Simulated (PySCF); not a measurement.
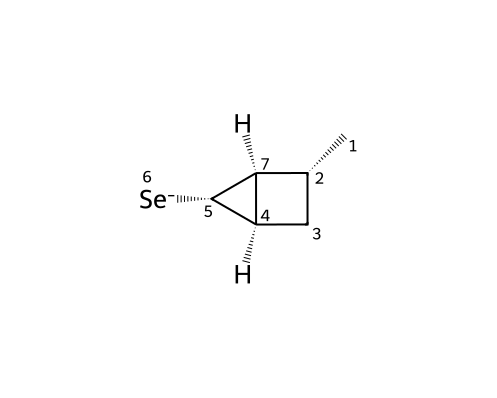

A structural formula, with wedges where it has stereocentres; small numbers name the atoms. The configuration is that of a computed structure (GFN2-xTB).

### Assign CIP descriptors.

C2: R; C4: R; C5: S; C7: S.

The calculation behind this (16 atoms in its input) took 2.6 min of wall time on one thread of Arm Neoverse N1, with a peak memory of 1.3 GiB. The host was shared with other jobs.
